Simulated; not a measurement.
**Geometry relaxation, with input and output: C5H8 (charge +1)**

The run: geometry relaxation of C5H8 (cis-1,3-Pentadiene), charge +1, multiplicity 2. Method and program: HF/3-21G, UHF.

The geometry was optimised with HF/3-21G. Figures and captions count atoms from 1; the log counts them from 0 in places.

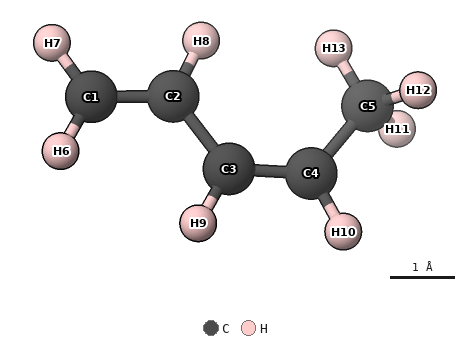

Figure 1. The structure as given in the input (ball-and-stick view, seen at a tilt; atoms are numbered from 1 in the order of the input). Bond lengths as drawn: C–C 1.32 to 1.51 Å and C–H 1.07 to 1.09 Å.

### Input file
```yaml
crystal:
  periodic: [false, false, false]
  atoms:
    - symbol: C
      position_ang: [-0.088461, 1.087870, -2.221971]
    - symbol: C
      position_ang: [0.197734, 0.491281, -1.078149]
    - symbol: C
      position_ang: [-0.813528, 0.157309, -0.069270]
    - symbol: C
      position_ang: [-0.609075, -0.437063, 1.095470]
    - symbol: C
      position_ang: [0.702935, -0.914062, 1.669254]
    - symbol: H
      position_ang: [-1.093658, 1.365862, -2.480421]
    - symbol: H
      position_ang: [0.670641, 1.320844, -2.943045]
    - symbol: H
      position_ang: [1.217011, 0.232764, -0.864385]
    - symbol: H
      position_ang: [-1.820314, 0.435521, -0.327838]
    - symbol: H
      position_ang: [-1.462266, -0.612565, 1.726673]
    - symbol: H
      position_ang: [0.660577, -1.982101, 1.862581]
    - symbol: H
      position_ang: [0.897871, -0.421281, 2.617434]
    - symbol: H
      position_ang: [1.540522, -0.724379, 1.013678]
basis:
  gaussian:
    orbitals: 3-21G.json
total_charge: 1
magnetization:
  spin_polarized: true
  initial_magnetization: 1
hamiltonian:
  xc: hf
relax: {}
```

Hardware: 1 thread of Arm Neoverse V1, 24 GiB of memory available, shared host.

Command:
```bash
dft run input.yaml --threads 1 --pin off --max-ram 3480MiB --events-out events.jsonl --progress --plain --runs-dir runs
```

### Log
```
The last accepted step is kept in runs//last_step.txt (removed where the run ends without a failure and the disk answers)
Functional definition: HF
  name "HF"
  exchange = exact_x
  correlation = 0
867 factors; integrals over basis functions are off by at most 5.7e-4 eV
mean field evaluation 1: about -5238.1769 eV, gradient 2.1e1 eV
mean field evaluation 2: about -5238.4728 eV, gradient 2.0e1 eV
mean field evaluation 4: about -5240.9717 eV, gradient 2.2e0 eV
mean field evaluation 8: about -5241.0766 eV, gradient 3.5e-1 eV
mean field -5241.08157472 eV, -192.6061953381 hartree, gradient 2.5e-5 eV, S^2 0.855060; 0 other end points of the search recorded, 0 dependent functions left out
the calculation of the forces begins
reference -5241.08157472 eV, -192.6061953381 hartree; 19, 18 occupied and 42, 43 virtual orbitals, 867 factors
relax step   1: F+E_penalty+E_count = -5241.08157472 eV  Δ(F+E_penalty+E_count) = +0.000e0 eV  max|allowed force component| = 5.406e0 eV/Å  Δτ_max = 0.0000 Å  (58 SCF iters, accepted)
these checks for a lower state are left out or cut short: starts, cluster_reference, orbital_swaps, neighbouring_geometries, increment
867 factors; integrals over basis functions are off by at most 5.7e-4 eV
mean field evaluation 16: about -5241.0064 eV, gradient 4.3e0 eV
mean field -5241.38717241 eV, -192.6174258462 hartree, gradient 1.0e-5 eV, S^2 0.872104; 0 other end points of the search recorded, 0 dependent functions left out
the calculation of the forces begins
reference -5241.38717241 eV, -192.6174258462 hartree; 19, 18 occupied and 42, 43 virtual orbitals, 867 factors
relax step   2: F+E_penalty+E_count = -5241.38717241 eV  Δ(F+E_penalty+E_count) = -3.056e-1 eV  max|allowed force component| = 1.665e0 eV/Å  Δτ_max = 0.0434 Å  (52 SCF iters, accepted)
these checks for a lower state are left out or cut short: starts, cluster_reference, orbital_swaps, neighbouring_geometries, increment
867 factors; integrals over basis functions are off by at most 5.8e-4 eV
mean field evaluation 32: about -5241.4162 eV, gradient 1.0e-5 eV
mean field -5241.41621152 eV, -192.6184930138 hartree, gradient 1.0e-5 eV, S^2 0.878441; 0 other end points of the search recorded, 0 dependent functions left out
the calculation of the forces begins
reference -5241.41621152 eV, -192.6184930138 hartree; 19, 18 occupied and 42, 43 virtual orbitals, 867 factors
relax step   3: F+E_penalty+E_count = -5241.41621152 eV  Δ(F+E_penalty+E_count) = -2.904e-2 eV  max|allowed force component| = 3.144e-1 eV/Å  Δτ_max = 0.0422 Å  (51 SCF iters, accepted)
these checks for a lower state are left out or cut short: starts, cluster_reference, orbital_swaps, neighbouring_geometries, increment
867 factors; integrals over basis functions are off by at most 5.8e-4 eV
mean field -5241.42465529 eV, -192.6188033165 hartree, gradient 2.6e-5 eV, S^2 0.878952; 0 other end points of the search recorded, 0 dependent functions left out
the calculation of the forces begins
reference -5241.42465529 eV, -192.6188033165 hartree; 19, 18 occupied and 42, 43 virtual orbitals, 867 factors
relax step   4: F+E_penalty+E_count = -5241.42465529 eV  Δ(F+E_penalty+E_count) = -8.444e-3 eV  max|allowed force component| = 2.613e-2 eV/Å  Δτ_max = 0.0281 Å  (53 SCF iters, accepted)
these checks for a lower state are left out or cut short: starts, cluster_reference, orbital_swaps, neighbouring_geometries, increment
867 factors; integrals over basis functions are off by at most 5.8e-4 eV
mean field -5241.42477405 eV, -192.6188076809 hartree, gradient 2.6e-5 eV, S^2 0.878679; 0 other end points of the search recorded, 0 dependent functions left out
the calculation of the forces begins
reference -5241.42477405 eV, -192.6188076809 hartree; 19, 18 occupied and 42, 43 virtual orbitals, 867 factors
relax step   5: F+E_penalty+E_count = -5241.42477405 eV  Δ(F+E_penalty+E_count) = -1.188e-4 eV  max|allowed force component| = 1.233e-2 eV/Å  Δτ_max = 0.0102 Å  (53 SCF iters, accepted)
these checks for a lower state are left out or cut short: starts, cluster_reference, orbital_swaps, neighbouring_geometries, increment
867 factors; integrals over basis functions are off by at most 5.8e-4 eV
mean field -5241.42477808 eV, -192.6188078290 hartree, gradient 2.6e-5 eV, S^2 0.878754; 0 other end points of the search recorded, 0 dependent functions left out
the calculation of the forces begins
reference -5241.42477808 eV, -192.6188078290 hartree; 19, 18 occupied and 42, 43 virtual orbitals, 867 factors
relax step   6: F+E_penalty+E_count = -5241.42477808 eV  Δ(F+E_penalty+E_count) = -4.029e-6 eV  max|allowed force component| = 1.859e-2 eV/Å  Δτ_max = 0.0018 Å  (53 SCF iters, accepted)
these checks for a lower state are left out or cut short: starts, cluster_reference, orbital_swaps, neighbouring_geometries, increment
867 factors; integrals over basis functions are off by at most 5.8e-4 eV
mean field evaluation 64: about -5241.4248 eV, gradient 1.5e-3 eV
mean field -5241.42479676 eV, -192.6188085157 hartree, gradient 2.6e-5 eV, S^2 0.878761; 0 other end points of the search recorded, 0 dependent functions left out
the calculation of the forces begins
reference -5241.42479676 eV, -192.6188085157 hartree; 19, 18 occupied and 42, 43 virtual orbitals, 867 factors
relax step   7: F+E_penalty+E_count = -5241.42479676 eV  Δ(F+E_penalty+E_count) = -1.869e-5 eV  max|allowed force component| = 4.421e-4 eV/Å  Δτ_max = 0.0011 Å  (70 SCF iters, accepted)
```

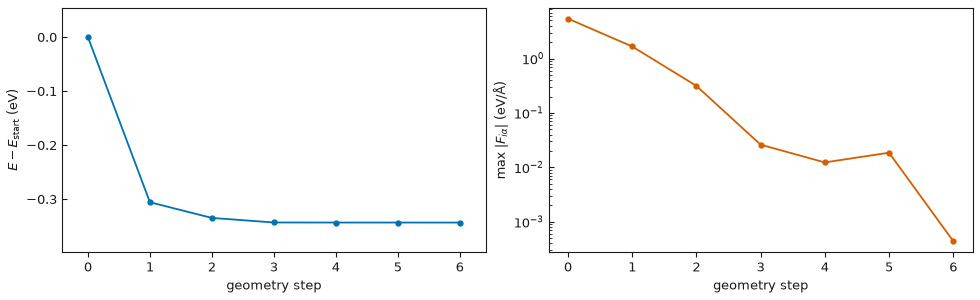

Figure 2. Progress of the relaxation, step by step (the first geometry is step 0 here and step 1 in the log).

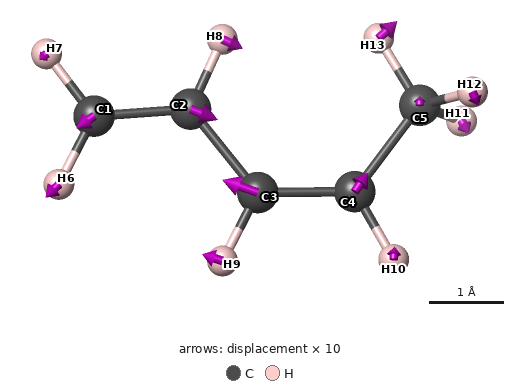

Figure 3. The starting structure with the displacements as pink arrows, magnified 10 times (ball-and-stick view, seen at a tilt). The two geometries are laid on each other by the best rigid fit. The energy falls by 0.343 eV in 6 geometry steps. Largest force component: 5.4 eV/Å at the start, 0.00044 eV/Å at the end. C3 moves most after the best rigid fit: 0.051 Å. Largest moves by element: C 0.051 Å, H 0.035 Å. Among the contacts that change: C2–C3 1.467 → 1.390 Å, C3–C4 1.324 → 1.391 Å, C1–C2 1.321 → 1.383 Å, C4–C5 1.509 → 1.487 Å. Among the angles that change: C2–C3–H9 114.9° → 118.0°, C3–C2–H8 117.6° → 120.0°, C2–C3–C4 126.9° → 124.6°. (Atoms are counted from 1 in the order of the input.)

```
867 factors; integrals over basis functions are off by at most 5.8e-4 eV
mean field -5241.42479676 eV, -192.6188085157 hartree, gradient 2.6e-5 eV, S^2 0.878761; 1 other end points of the search recorded, 0 dependent functions left out
the calculation of the forces begins
reference -5241.42479676 eV, -192.6188085157 hartree; 19, 18 occupied and 42, 43 virtual orbitals, 867 factors
Total energy: -5241.42479676 eV, -192.6188085157 hartree
Atom 0 at    -0.108809     1.099735    -2.240146 Å, force     0.000147     0.000442     0.000006 eV/Å
Atom 1 at     0.188316     0.475544    -1.042665 Å, force     0.000194     0.000106    -0.000153 eV/Å
Atom 2 at    -0.803171     0.177915    -0.115270 Å, force    -0.000280    -0.000006     0.000086 eV/Å
Atom 3 at    -0.580486    -0.446996     1.106961 Å, force     0.000198    -0.000046     0.000130 eV/Å
Atom 4 at     0.715591    -0.914889     1.666881 Å, force    -0.000055    -0.000011     0.000156 eV/Å
Atom 5 at    -1.114552     1.375155    -2.493311 Å, force    -0.000096    -0.000118    -0.000095 eV/Å
Atom 6 at     0.661157     1.325927    -2.950045 Å, force    -0.000084    -0.000142     0.000021 eV/Å
Atom 7 at     1.208383     0.221119    -0.837254 Å, force    -0.000080    -0.000080    -0.000166 eV/Å
Atom 8 at    -1.815087     0.447393    -0.354187 Å, force     0.000027    -0.000054    -0.000134 eV/Å
Atom 9 at    -1.444393    -0.614309     1.724744 Å, force     0.000165    -0.000043     0.000026 eV/Å
Atom 10 at     0.644515    -1.980336     1.876265 Å, force    -0.000149    -0.000068     0.000016 eV/Å
Atom 11 at     0.880640    -0.428617     2.626249 Å, force     0.000026    -0.000019    -0.000031 eV/Å
Atom 12 at     1.567884    -0.737642     1.031789 Å, force    -0.000013     0.000038     0.000136 eV/Å
Dipole moment:    -0.140246     0.068269    -0.096996 e Å
```

### Trajectory as extended XYZ (Å, eV, eV/Å), 7 frames, from step=1 to step=7
```
13
Properties=species:S:1:pos:R:3:forces:R:3 step=1 energy=-5241.08158
C    -0.0885    1.0879   -2.2220   -1.0698   1.3981  -2.5555
C     0.1977    0.4913   -1.0781   -0.4036  -2.1954   4.6670
C    -0.8135    0.1573   -0.0693    0.6208   2.5199  -5.4061
C    -0.6091   -0.4371    1.0955    1.2644  -1.9549   3.6446
C     0.7029   -0.9141    1.6693   -0.0168   0.2402  -0.4915
H    -1.0937    1.3659   -2.4804    0.0187   0.0124  -0.0314
H     0.6706    1.3208   -2.9430    0.0106  -0.0216   0.0418
H     1.2170    0.2328   -0.8644   -0.0424   0.0002   0.0131
H    -1.8203    0.4355   -0.3278    0.0031  -0.0032   0.0058
H    -1.4623   -0.6126    1.7267   -0.0341   0.0255  -0.0420
H     0.6606   -1.9821    1.8626   -0.1617   0.0013   0.0495
H     0.8979   -0.4213    2.6174   -0.1616   0.0003   0.0488
H     1.5405   -0.7244    1.0137   -0.0274  -0.0227   0.0560
13
Properties=species:S:1:pos:R:3:forces:R:3 step=2 energy=-5241.38717
C    -0.1065    1.0948   -2.2308   -0.2180   0.4546  -0.8695
C     0.1975    0.4801   -1.0552   -0.3839  -0.7466   1.6654
C    -0.8049    0.1722   -0.1029    0.3930   0.7333  -1.6405
C    -0.5895   -0.4442    1.1041    0.4092  -0.4885   0.8817
C     0.7151   -0.9158    1.6690   -0.1332   0.1252  -0.2173
H    -1.1121    1.3716   -2.4867   -0.0012  -0.0302   0.0619
H     0.6514    1.3283   -2.9519    0.0380  -0.0220   0.0326
H     1.2142    0.2197   -0.8365   -0.0034   0.0509  -0.1048
H    -1.8094    0.4525   -0.3663   -0.0125  -0.0660   0.1400
H    -1.4448   -0.6179    1.7323   -0.0456   0.0370  -0.0621
H     0.6434   -1.9814    1.8716    0.0008  -0.0082   0.0338
H     0.8802   -0.4244    2.6245   -0.0012  -0.0213   0.0275
H     1.5651   -0.7354    1.0287   -0.0422  -0.0183   0.0512
13
Properties=species:S:1:pos:R:3:forces:R:3 step=3 energy=-5241.41621
C    -0.1132    1.1046   -2.2475    0.0334  -0.0065  -0.0165
C     0.1825    0.4807   -1.0504    0.0256  -0.0180   0.0270
C    -0.7978    0.1768   -0.1140    0.0064  -0.0036   0.0027
C    -0.5697   -0.4485    1.1068   -0.3144   0.0532  -0.0122
C     0.7127   -0.9170    1.6722    0.2963  -0.1434   0.2049
H    -1.1124    1.3842   -2.5136   -0.0872  -0.0017   0.0389
H     0.6625    1.3258   -2.9515    0.0246   0.0151  -0.0316
H     1.2052    0.2296   -0.8541    0.0103  -0.0194   0.0419
H    -1.8171    0.4352   -0.3286    0.0074   0.0655  -0.1337
H    -1.4486   -0.6054    1.7075    0.1014  -0.0609   0.0943
H     0.6469   -1.9842    1.8947   -0.0431   0.0970  -0.1241
H     0.8817   -0.4416    2.6407   -0.0505   0.0484  -0.1477
H     1.5674   -0.7403    1.0378   -0.0102  -0.0256   0.0562
13
Properties=species:S:1:pos:R:3:forces:R:3 step=4 energy=-5241.42465
C    -0.1111    1.1004   -2.2426    0.0144  -0.0030   0.0156
C     0.1890    0.4783   -1.0448    0.0033  -0.0199   0.0253
C    -0.8008    0.1788   -0.1158   -0.0017   0.0015   0.0041
C    -0.5788   -0.4470    1.1065    0.0197   0.0105  -0.0199
C     0.7156   -0.9167    1.6695    0.0138   0.0004  -0.0063
H    -1.1175    1.3744   -2.4942   -0.0022   0.0013  -0.0062
H     0.6587    1.3258   -2.9528   -0.0069   0.0059  -0.0101
H     1.2101    0.2258   -0.8406   -0.0079   0.0002   0.0007
H    -1.8131    0.4478   -0.3534   -0.0025   0.0006  -0.0049
H    -1.4435   -0.6139    1.7230   -0.0060  -0.0019   0.0037
H     0.6416   -1.9824    1.8782    0.0031   0.0119   0.0052
H     0.8782   -0.4299    2.6293   -0.0011  -0.0117  -0.0064
H     1.5716   -0.7415    1.0377   -0.0261   0.0043  -0.0007
13
Properties=species:S:1:pos:R:3:forces:R:3 step=5 energy=-5241.42477
C    -0.1086    1.0997   -2.2394    0.0051  -0.0123  -0.0053
C     0.1885    0.4756   -1.0419    0.0028   0.0116  -0.0003
C    -0.8032    0.1786   -0.1148   -0.0099  -0.0027  -0.0060
C    -0.5807   -0.4465    1.1071   -0.0028  -0.0094   0.0108
C     0.7155   -0.9147    1.6662    0.0021   0.0033  -0.0035
H    -1.1145    1.3737   -2.4932    0.0010   0.0039   0.0009
H     0.6615    1.3248   -2.9496   -0.0013   0.0045   0.0002
H     1.2086    0.2216   -0.8356   -0.0038   0.0009  -0.0054
H    -1.8151    0.4476   -0.3542    0.0028   0.0017   0.0011
H    -1.4446   -0.6146    1.7247    0.0006   0.0022   0.0005
H     0.6446   -1.9803    1.8751    0.0006  -0.0005  -0.0011
H     0.8811   -0.4290    2.6257    0.0018   0.0007  -0.0002
H     1.5669   -0.7368    1.0300    0.0011  -0.0037   0.0084
13
Properties=species:S:1:pos:R:3:forces:R:3 step=6 energy=-5241.42478
C    -0.1088    1.0987   -2.2405    0.0037   0.0186   0.0099
C     0.1883    0.4754   -1.0425   -0.0034  -0.0088  -0.0074
C    -0.8033    0.1776   -0.1154   -0.0005   0.0047   0.0005
C    -0.5807   -0.4472    1.1069   -0.0007   0.0017   0.0054
C     0.7156   -0.9148    1.6667   -0.0014  -0.0011  -0.0005
H    -1.1144    1.3755   -2.4930   -0.0008  -0.0058  -0.0031
H     0.6614    1.3266   -2.9495   -0.0013  -0.0064  -0.0027
H     1.2083    0.2208   -0.8370    0.0013   0.0012   0.0000
H    -1.8152    0.4475   -0.3542    0.0003  -0.0022  -0.0010
H    -1.4445   -0.6141    1.7249    0.0007  -0.0013  -0.0011
H     0.6448   -1.9801    1.8763   -0.0004  -0.0018  -0.0007
H     0.8808   -0.4285    2.6260   -0.0007   0.0019   0.0006
H     1.5675   -0.7373    1.0313    0.0031  -0.0006   0.0000
13
Properties=species:S:1:pos:R:3:forces:R:3 step=7 energy=-5241.42480
C    -0.1088    1.0997   -2.2401    0.0001   0.0004   0.0000
C     0.1883    0.4755   -1.0427    0.0002   0.0001  -0.0002
C    -0.8032    0.1779   -0.1153   -0.0003   0.0000   0.0001
C    -0.5805   -0.4470    1.1070    0.0002   0.0000   0.0001
C     0.7156   -0.9149    1.6669   -0.0001   0.0000   0.0002
H    -1.1146    1.3752   -2.4933   -0.0001  -0.0001  -0.0001
H     0.6612    1.3259   -2.9500   -0.0001  -0.0001   0.0000
H     1.2084    0.2211   -0.8373   -0.0001  -0.0001  -0.0002
H    -1.8151    0.4474   -0.3542    0.0000  -0.0001  -0.0001
H    -1.4444   -0.6143    1.7247    0.0002   0.0000   0.0000
H     0.6445   -1.9803    1.8763   -0.0001  -0.0001   0.0000
H     0.8806   -0.4286    2.6262    0.0000   0.0000   0.0000
H     1.5679   -0.7376    1.0318    0.0000   0.0000   0.0001
```

### Results in brief

```tsv
quantity	value
outcome	converged
total energy	−192.618809 hartree
basis functions	61
largest force	0.000 eV/Å
⟨S²⟩	0.879
SCF solution under orbital rotations	stable
wall time	8.4 s
peak memory	0.14 GiB
```

⟨S²⟩ is 0.88 against 0.75 for a pure state: the solution is spin-contaminated.
